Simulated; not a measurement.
**Molecular dynamics of TaH₃Cl₃OF (part 1 of 2)**

- system: TaH₃Cl₃OF
- method: RHF/def2-SVP

It belongs to a series of runs on one base structure; here: dynamics from the highest image of the converged band.

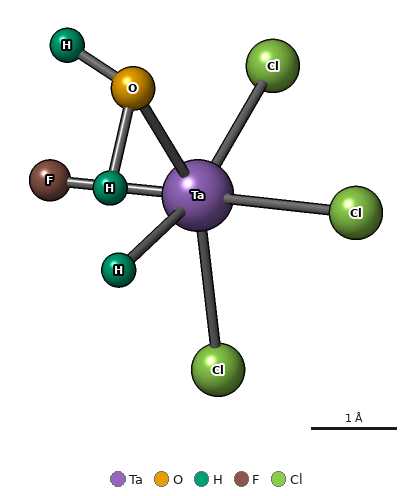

Fig. 1: The starting structure (ball-and-stick view, seen at a tilt). Sticks mark near contacts. Bond lengths as drawn: Cl–Ta 2.31 to 2.33 Å, F–Ta 1.88 Å, H–O 0.95 to 1.24 Å, H–Ta 1.96 Å and O–Ta 2.08 Å.

Input:
```yaml
crystal:
  periodic: [false, false, false]
  atoms:
    - { symbol: Ta, position_ang: [-0.036529, -0.251925, -0.170107] }
    - { symbol: O, position_ang: [2.028409, -0.013778, -0.259832] }
    - { symbol: H, position_ang: [2.520144, 0.120462, 0.542947] }
    - { symbol: F, position_ang: [0.381152, -0.677752, 1.617359] }
    - { symbol: Cl, position_ang: [-0.019111, -0.022552, -2.490394] }
    - { symbol: Cl, position_ang: [-0.702369, 1.908714, 0.339837] }
    - { symbol: Cl, position_ang: [-1.948183, -1.541189, -0.100867] }
    - { symbol: H, position_ang: [0.98782, -1.889962, -0.52123] }
    - { symbol: H, position_ang: [1.729368, -1.208417, -0.430913] }
basis:
  gaussian: { orbitals: def2-SVP }
hamiltonian:
  xc: hf
md:
  timestep: 0.5
  n_steps: 85
  ensemble: nve
  temperature: 100.0
  initial_velocities: maxwell_boltzmann
  seed: 2744
```

Command:
```bash
dft run input.yaml --threads 2 --pin off --max-ram 3072MiB --backend cpu --events-out ev --progress --plain --runs-dir out
```

Log:
```
Engine: dft, x86_64-unknown-linux-gnu
Functional definition: HF
  exchange = exact_x
  correlation = 0
1309 factors; integrals over basis functions are off by at most 3.3e-4 eV
mean field evaluation 1: about -43818.4090 eV, gradient 5.5e1 eV
mean field evaluation 2: about -43818.5929 eV, gradient 5.5e1 eV
mean field evaluation 4: about -43825.2051 eV, gradient 4.0e0 eV
mean field evaluation 8: about -43825.2779 eV, gradient 5.5e-1 eV
mean field -43825.27932669 eV, -1610.5493094147 hartree, gradient 6.7e-5 eV, S^2 0.000000; 0 other end points of the search recorded, 0 dependent functions left out
the calculation of the forces begins
reference -43825.27932669 eV, -1610.5493094147 hartree; 42, 42 occupied and 87, 87 virtual orbitals, 1309 factors
md step     0: t =     0.00 fs  T =   100.0 K  F+E_penalty+E_count = -43825.27932669 eV  E_kin = 0.090482 eV  conserved = -43825.18884469 eV  (39 SCF iters)
these checks for a lower state are left out or cut short: starts, cluster_reference, orbital_swaps, neighbouring_geometries, increment
1309 factors; integrals over basis functions are off by at most 3.3e-4 eV
mean field evaluation 16: about -43825.2746 eV, gradient 1.2e0 eV
mean field -43825.27812455 eV, -1610.5492652369 hartree, gradient 1.4e-5 eV, S^2 0.000000; 0 other end points of the search recorded, 0 dependent functions left out
the calculation of the forces begins
reference -43825.27812455 eV, -1610.5492652369 hartree; 42, 42 occupied and 87, 87 virtual orbitals, 1309 factors
md step     1: t =     0.50 fs  T =    98.7 K  F+E_penalty+E_count = -43825.27812455 eV  E_kin = 0.089306 eV  conserved = -43825.18881828 eV  (42 SCF iters)
[... from here on the SCF iterations and repeated set-up lines of each step are left out, up to the last step ...]
md step     2: t =     1.00 fs  T =    95.4 K  F+E_penalty+E_count = -43825.27509756 eV  E_kin = 0.086339 eV  conserved = -43825.18875878 eV  (42 SCF iters)
md step     3: t =     1.50 fs  T =    91.1 K  F+E_penalty+E_count = -43825.27116264 eV  E_kin = 0.082468 eV  conserved = -43825.18869470 eV  (42 SCF iters)
md step     4: t =     2.00 fs  T =    86.9 K  F+E_penalty+E_count = -43825.26731854 eV  E_kin = 0.078667 eV  conserved = -43825.18865193 eV  (42 SCF iters)
md step     5: t =     2.50 fs  T =    83.5 K  F+E_penalty+E_count = -43825.26423647 eV  E_kin = 0.075593 eV  conserved = -43825.18864340 eV  (42 SCF iters)
md step     6: t =     3.00 fs  T =    81.1 K  F+E_penalty+E_count = -43825.26205725 eV  E_kin = 0.073393 eV  conserved = -43825.18866413 eV  (42 SCF iters)
md step     7: t =     3.50 fs  T =    79.3 K  F+E_penalty+E_count = -43825.26047072 eV  E_kin = 0.071777 eV  conserved = -43825.18869362 eV  (42 SCF iters)
md step     8: t =     4.00 fs  T =    77.7 K  F+E_penalty+E_count = -43825.25903695 eV  E_kin = 0.070332 eV  conserved = -43825.18870523 eV  (42 SCF iters)
md step     9: t =     4.50 fs  T =    76.2 K  F+E_penalty+E_count = -43825.25759829 eV  E_kin = 0.068918 eV  conserved = -43825.18867980 eV  (42 SCF iters)
md step    10: t =     5.00 fs  T =    75.1 K  F+E_penalty+E_count = -43825.25656377 eV  E_kin = 0.067944 eV  conserved = -43825.18862020 eV  (42 SCF iters)
md step    11: t =     5.50 fs  T =    75.5 K  F+E_penalty+E_count = -43825.25686700 eV  E_kin = 0.068316 eV  conserved = -43825.18855051 eV  (42 SCF iters)
md step    12: t =     6.00 fs  T =    78.6 K  F+E_penalty+E_count = -43825.25958886 eV  E_kin = 0.071086 eV  conserved = -43825.18850293 eV  (42 SCF iters)
md step    13: t =     6.50 fs  T =    85.1 K  F+E_penalty+E_count = -43825.26547092 eV  E_kin = 0.076978 eV  conserved = -43825.18849278 eV  (42 SCF iters)
md step    14: t =     7.00 fs  T =    95.2 K  F+E_penalty+E_count = -43825.27468620 eV  E_kin = 0.086182 eV  conserved = -43825.18850444 eV  (42 SCF iters)
md step    15: t =     7.50 fs  T =   109.0 K  F+E_penalty+E_count = -43825.28707988 eV  E_kin = 0.098581 eV  conserved = -43825.18849935 eV  (42 SCF iters)
md step    16: t =     8.00 fs  T =   126.3 K  F+E_penalty+E_count = -43825.30275900 eV  E_kin = 0.114318 eV  conserved = -43825.18844113 eV  (42 SCF iters)
md step    17: t =     8.50 fs  T =   148.5 K  F+E_penalty+E_count = -43825.32266177 eV  E_kin = 0.134344 eV  conserved = -43825.18831796 eV  (42 SCF iters)
md step    18: t =     9.00 fs  T =   177.5 K  F+E_penalty+E_count = -43825.34876006 eV  E_kin = 0.160607 eV  conserved = -43825.18815304 eV  (40 SCF iters)
md step    19: t =     9.50 fs  T =   216.3 K  F+E_penalty+E_count = -43825.38373379 eV  E_kin = 0.195729 eV  conserved = -43825.18800505 eV  (41 SCF iters)
md step    20: t =    10.00 fs  T =   267.6 K  F+E_penalty+E_count = -43825.43011084 eV  E_kin = 0.242141 eV  conserved = -43825.18796957 eV  (41 SCF iters)
md step    21: t =    10.50 fs  T =   332.3 K  F+E_penalty+E_count = -43825.48888870 eV  E_kin = 0.300713 eV  conserved = -43825.18817559 eV  (41 SCF iters)
md step    22: t =    11.00 fs  T =   407.8 K  F+E_penalty+E_count = -43825.55771774 eV  E_kin = 0.368959 eV  conserved = -43825.18875853 eV  (41 SCF iters)
md step    23: t =    11.50 fs  T =   485.6 K  F+E_penalty+E_count = -43825.62913356 eV  E_kin = 0.439381 eV  conserved = -43825.18975299 eV  (41 SCF iters)
md step    24: t =    12.00 fs  T =   552.1 K  F+E_penalty+E_count = -43825.69045998 eV  E_kin = 0.499582 eV  conserved = -43825.19087814 eV  (41 SCF iters)
md step    25: t =    12.50 fs  T =   593.5 K  F+E_penalty+E_count = -43825.72837148 eV  E_kin = 0.537008 eV  conserved = -43825.19136331 eV  (41 SCF iters)
md step    26: t =    13.00 fs  T =   607.4 K  F+E_penalty+E_count = -43825.73993128 eV  E_kin = 0.549599 eV  conserved = -43825.19033243 eV  (41 SCF iters)
md step    27: t =    13.50 fs  T =   614.0 K  F+E_penalty+E_count = -43825.74363392 eV  E_kin = 0.555552 eV  conserved = -43825.18808196 eV  (40 SCF iters)
md step    28: t =    14.00 fs  T =   647.9 K  F+E_penalty+E_count = -43825.77300050 eV  E_kin = 0.586217 eV  conserved = -43825.18678301 eV  (41 SCF iters)
md step    29: t =    14.50 fs  T =   726.9 K  F+E_penalty+E_count = -43825.84596551 eV  E_kin = 0.657716 eV  conserved = -43825.18824991 eV  (41 SCF iters)
md step    30: t =    15.00 fs  T =   828.8 K  F+E_penalty+E_count = -43825.94116561 eV  E_kin = 0.749877 eV  conserved = -43825.19128871 eV  (41 SCF iters)
md step    31: t =    15.50 fs  T =   907.8 K  F+E_penalty+E_count = -43826.01465882 eV  E_kin = 0.821373 eV  conserved = -43825.19328585 eV  (41 SCF iters)
md step    32: t =    16.00 fs  T =   932.0 K  F+E_penalty+E_count = -43826.03650774 eV  E_kin = 0.843293 eV  conserved = -43825.19321472 eV  (41 SCF iters)
md step    33: t =    16.50 fs  T =   900.9 K  F+E_penalty+E_count = -43826.00695285 eV  E_kin = 0.815187 eV  conserved = -43825.19176558 eV  (42 SCF iters)
md step    34: t =    17.00 fs  T =   837.5 K  F+E_penalty+E_count = -43825.94778174 eV  E_kin = 0.757808 eV  conserved = -43825.18997415 eV  (41 SCF iters)
md step    35: t =    17.50 fs  T =   772.0 K  F+E_penalty+E_count = -43825.88705775 eV  E_kin = 0.698566 eV  conserved = -43825.18849205 eV  (44 SCF iters)
md step    36: t =    18.00 fs  T =   730.5 K  F+E_penalty+E_count = -43825.84859970 eV  E_kin = 0.661009 eV  conserved = -43825.18759073 eV  (43 SCF iters)
md step    37: t =    18.50 fs  T =   729.2 K  F+E_penalty+E_count = -43825.84711546 eV  E_kin = 0.659760 eV  conserved = -43825.18735579 eV  (43 SCF iters)
md step    38: t =    19.00 fs  T =   772.1 K  F+E_penalty+E_count = -43825.88643620 eV  E_kin = 0.698619 eV  conserved = -43825.18781729 eV  (44 SCF iters)
md step    39: t =    19.50 fs  T =   851.0 K  F+E_penalty+E_count = -43825.95894850 eV  E_kin = 0.769979 eV  conserved = -43825.18896925 eV  (44 SCF iters)
md step    40: t =    20.00 fs  T =   945.2 K  F+E_penalty+E_count = -43826.04595030 eV  E_kin = 0.855280 eV  conserved = -43825.19067020 eV  (43 SCF iters)
md step    41: t =    20.50 fs  T =  1025.7 K  F+E_penalty+E_count = -43826.12045636 eV  E_kin = 0.928031 eV  conserved = -43825.19242521 eV  (43 SCF iters)
md step    42: t =    21.00 fs  T =  1063.6 K  F+E_penalty+E_count = -43826.15554909 eV  E_kin = 0.962347 eV  conserved = -43825.19320203 eV  (44 SCF iters)
md step    43: t =    21.50 fs  T =  1048.0 K  F+E_penalty+E_count = -43826.14014407 eV  E_kin = 0.948295 eV  conserved = -43825.19184873 eV  (43 SCF iters)
md step    44: t =    22.00 fs  T =  1001.4 K  F+E_penalty+E_count = -43826.09468205 eV  E_kin = 0.906048 eV  conserved = -43825.18863374 eV  (43 SCF iters)
md step    45: t =    22.50 fs  T =   971.2 K  F+E_penalty+E_count = -43826.06504217 eV  E_kin = 0.878743 eV  conserved = -43825.18629927 eV  (44 SCF iters)
md step    46: t =    23.00 fs  T =   990.4 K  F+E_penalty+E_count = -43826.08356868 eV  E_kin = 0.896179 eV  conserved = -43825.18738989 eV  (45 SCF iters)
md step    47: t =    23.50 fs  T =  1043.7 K  F+E_penalty+E_count = -43826.13495848 eV  E_kin = 0.944318 eV  conserved = -43825.19064016 eV  (43 SCF iters)
md step    48: t =    24.00 fs  T =  1083.3 K  F+E_penalty+E_count = -43826.17307086 eV  E_kin = 0.980220 eV  conserved = -43825.19285095 eV  (42 SCF iters)
md step    49: t =    24.50 fs  T =  1074.6 K  F+E_penalty+E_count = -43826.16506976 eV  E_kin = 0.972300 eV  conserved = -43825.19276976 eV  (43 SCF iters)
md step    50: t =    25.00 fs  T =  1016.7 K  F+E_penalty+E_count = -43826.11118330 eV  E_kin = 0.919955 eV  conserved = -43825.19122820 eV  (41 SCF iters)
md step    51: t =    25.50 fs  T =   934.0 K  F+E_penalty+E_count = -43826.03447432 eV  E_kin = 0.845068 eV  conserved = -43825.18940608 eV  (42 SCF iters)
md step    52: t =    26.00 fs  T =   857.0 K  F+E_penalty+E_count = -43825.96344598 eV  E_kin = 0.775455 eV  conserved = -43825.18799058 eV  (44 SCF iters)
md step    53: t =    26.50 fs  T =   810.8 K  F+E_penalty+E_count = -43825.92084669 eV  E_kin = 0.733618 eV  conserved = -43825.18722886 eV  (45 SCF iters)
md step    54: t =    27.00 fs  T =   808.9 K  F+E_penalty+E_count = -43825.91906836 eV  E_kin = 0.731888 eV  conserved = -43825.18718040 eV  (45 SCF iters)
md step    55: t =    27.50 fs  T =   852.0 K  F+E_penalty+E_count = -43825.95878987 eV  E_kin = 0.770928 eV  conserved = -43825.18786196 eV  (44 SCF iters)
md step    56: t =    28.00 fs  T =   927.8 K  F+E_penalty+E_count = -43826.02872397 eV  E_kin = 0.839480 eV  conserved = -43825.18924409 eV  (43 SCF iters)
md step    57: t =    28.50 fs  T =  1011.7 K  F+E_penalty+E_count = -43826.10653788 eV  E_kin = 0.915444 eV  conserved = -43825.19109377 eV  (45 SCF iters)
md step    58: t =    29.00 fs  T =  1072.7 K  F+E_penalty+E_count = -43826.16330831 eV  E_kin = 0.970610 eV  conserved = -43825.19269876 eV  (44 SCF iters)
md step    59: t =    29.50 fs  T =  1085.8 K  F+E_penalty+E_count = -43826.17521451 eV  E_kin = 0.982421 eV  conserved = -43825.19279308 eV  (43 SCF iters)
md step    60: t =    30.00 fs  T =  1051.9 K  F+E_penalty+E_count = -43826.14223530 eV  E_kin = 0.951771 eV  conserved = -43825.19046474 eV  (44 SCF iters)
md step    61: t =    30.50 fs  T =  1008.3 K  F+E_penalty+E_count = -43826.09935349 eV  E_kin = 0.912296 eV  conserved = -43825.18705741 eV  (44 SCF iters)
md step    62: t =    31.00 fs  T =  1004.8 K  F+E_penalty+E_count = -43826.09520167 eV  E_kin = 0.909199 eV  conserved = -43825.18600298 eV  (46 SCF iters)
md step    63: t =    31.50 fs  T =  1056.6 K  F+E_penalty+E_count = -43826.14458931 eV  E_kin = 0.956030 eV  conserved = -43825.18855962 eV  (43 SCF iters)
md step    64: t =    32.00 fs  T =  1127.0 K  F+E_penalty+E_count = -43826.21167666 eV  E_kin = 1.019744 eV  conserved = -43825.19193234 eV  (43 SCF iters)
md step    65: t =    32.50 fs  T =  1165.1 K  F+E_penalty+E_count = -43826.24753882 eV  E_kin = 1.054245 eV  conserved = -43825.19329353 eV  (43 SCF iters)
md step    66: t =    33.00 fs  T =  1147.5 K  F+E_penalty+E_count = -43826.23077887 eV  E_kin = 1.038308 eV  conserved = -43825.19247115 eV  (43 SCF iters)
md step    67: t =    33.50 fs  T =  1085.3 K  F+E_penalty+E_count = -43826.17263390 eV  E_kin = 0.981956 eV  conserved = -43825.19067752 eV  (47 SCF iters)
md step    68: t =    34.00 fs  T =  1007.3 K  F+E_penalty+E_count = -43826.10039165 eV  E_kin = 0.911456 eV  conserved = -43825.18893602 eV  (46 SCF iters)
md step    69: t =    34.50 fs  T =   943.7 K  F+E_penalty+E_count = -43826.04160536 eV  E_kin = 0.853878 eV  conserved = -43825.18772758 eV  (45 SCF iters)
md step    70: t =    35.00 fs  T =   915.8 K  F+E_penalty+E_count = -43826.01583469 eV  E_kin = 0.828623 eV  conserved = -43825.18721122 eV  (45 SCF iters)
md step    71: t =    35.50 fs  T =   932.9 K  F+E_penalty+E_count = -43826.03151668 eV  E_kin = 0.844080 eV  conserved = -43825.18743688 eV  (45 SCF iters)
md step    72: t =    36.00 fs  T =   990.8 K  F+E_penalty+E_count = -43826.08494134 eV  E_kin = 0.896527 eV  conserved = -43825.18841386 eV  (45 SCF iters)
md step    73: t =    36.50 fs  T =  1072.3 K  F+E_penalty+E_count = -43826.16026168 eV  E_kin = 0.970214 eV  conserved = -43825.19004814 eV  (45 SCF iters)
md step    74: t =    37.00 fs  T =  1148.9 K  F+E_penalty+E_count = -43826.23153441 eV  E_kin = 1.039589 eV  conserved = -43825.19194568 eV  (45 SCF iters)
md step    75: t =    37.50 fs  T =  1189.7 K  F+E_penalty+E_count = -43826.26962271 eV  E_kin = 1.076434 eV  conserved = -43825.19318861 eV  (45 SCF iters)
md step    76: t =    38.00 fs  T =  1176.0 K  F+E_penalty+E_count = -43826.25662909 eV  E_kin = 1.064097 eV  conserved = -43825.19253214 eV  (46 SCF iters)
md step    77: t =    38.50 fs  T =  1120.5 K  F+E_penalty+E_count = -43826.20356503 eV  E_kin = 1.013889 eV  conserved = -43825.18967650 eV  (44 SCF iters)
md step    78: t =    39.00 fs  T =  1067.2 K  F+E_penalty+E_count = -43826.15242848 eV  E_kin = 0.965661 eV  conserved = -43825.18676763 eV  (43 SCF iters)
md step    79: t =    39.50 fs  T =  1058.4 K  F+E_penalty+E_count = -43826.14448270 eV  E_kin = 0.957644 eV  conserved = -43825.18683852 eV  (45 SCF iters)
md step    80: t =    40.00 fs  T =  1093.1 K  F+E_penalty+E_count = -43826.17885074 eV  E_kin = 0.989097 eV  conserved = -43825.18975406 eV  (43 SCF iters)
md step    81: t =    40.50 fs  T =  1129.2 K  F+E_penalty+E_count = -43826.21418273 eV  E_kin = 1.021734 eV  conserved = -43825.19244892 eV  (45 SCF iters)
md step    82: t =    41.00 fs  T =  1124.6 K  F+E_penalty+E_count = -43826.21050783 eV  E_kin = 1.017523 eV  conserved = -43825.19298503 eV  (45 SCF iters)
md step    83: t =    41.50 fs  T =  1068.2 K  F+E_penalty+E_count = -43826.15828295 eV  E_kin = 0.966521 eV  conserved = -43825.19176161 eV  (44 SCF iters)
md step    84: t =    42.00 fs  T =   978.0 K  F+E_penalty+E_count = -43826.07490862 eV  E_kin = 0.884951 eV  conserved = -43825.18995811 eV  (44 SCF iters)
these checks for a lower state are left out or cut short: starts, cluster_reference, orbital_swaps, neighbouring_geometries, increment
1309 factors; integrals over basis functions are off by at most 5.1e-4 eV
mean field -43825.98793104 eV, -1610.5753501443 hartree, gradient 1.5e-5 eV, S^2 0.000000; 0 other end points of the search recorded, 0 dependent functions left out
the calculation of the forces begins
reference -43825.98793104 eV, -1610.5753501443 hartree; 42, 42 occupied and 87, 87 virtual orbitals, 1309 factors
1309 factors; integrals over basis functions are off by at most 5.1e-4 eV
mean field -43825.98793104 eV, -1610.5753501443 hartree, gradient 1.5e-5 eV, S^2 0.000000; 1 other end points of the search recorded, 0 dependent functions left out
the calculation of the forces begins
reference -43825.98793104 eV, -1610.5753501443 hartree; 42, 42 occupied and 87, 87 virtual orbitals, 1309 factors
md step    85: t =    42.50 fs  T =   883.6 K  F+E_penalty+E_count = -43825.98793104 eV  E_kin = 0.799533 eV  conserved = -43825.18839841 eV  (42 SCF iters)
```

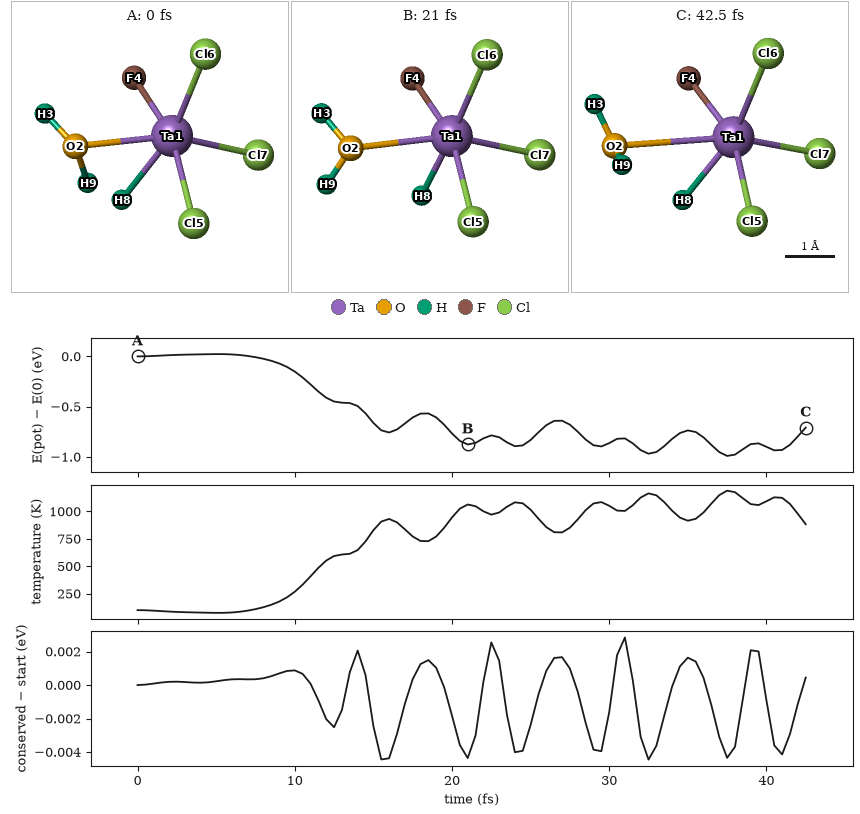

Fig. 2: Frames of the molecular dynamics (ball-and-stick, seen at an oblique angle) above the curves, on which the letters mark them. The trajectory kept here has 86 frames over 42.5 fs. The temperature starts at 100 K, ranges from 75 to 1190 K and averages 1026 K over the second half. The potential energy ends 0.709 eV below its first value. The conserved quantity stays within 0.0073 eV. After an unweighted best fit of the last frame on the first, the root-mean-square displacement is 0.60 Å, and H9 has moved furthest (1.53 Å).

```
Total energy: -43825.98793104 eV, -1610.5753501443 hartree
Atom 0 at    -0.083561    -0.324772    -0.157924 Å, force     0.855707    -0.601628    -0.347547 eV/Å
Atom 1 at     2.458733     0.022862    -0.227719 Å, force    -0.816263     3.095567    -2.508138 eV/Å
Atom 2 at     2.773651     0.560392     0.503647 Å, force    -0.009527    -0.266917    -0.512278 eV/Å
Atom 3 at     0.485559    -0.638741     1.595852 Å, force     0.020667     0.144773    -0.047586 eV/Å
Atom 4 at     0.017814     0.069400    -2.489085 Å, force     0.157462     0.190367     0.183745 eV/Å
Atom 5 at    -0.721914     2.024661     0.277683 Å, force     0.795088    -0.885918    -0.159065 eV/Å
Atom 6 at    -2.004970    -1.484275    -0.081891 Å, force    -0.335171    -0.226917     0.052820 eV/Å
Atom 7 at     0.979605    -1.696735    -0.656376 Å, force    -0.953175     0.554690     0.371735 eV/Å
Atom 8 at     2.514777     0.605389    -1.075256 Å, force     0.285212    -2.004018     2.966313 eV/Å
Dipole moment:     0.648117     0.111625     0.017682 e Å
```

Timing: the run behind this (9 atoms in its input) took 4.9 min of wall time on 2 threads of AMD EPYC 7R43 (Zen 3), with a peak memory of 0.36 GiB. The host was shared, so the time is rough. The program was a development build.
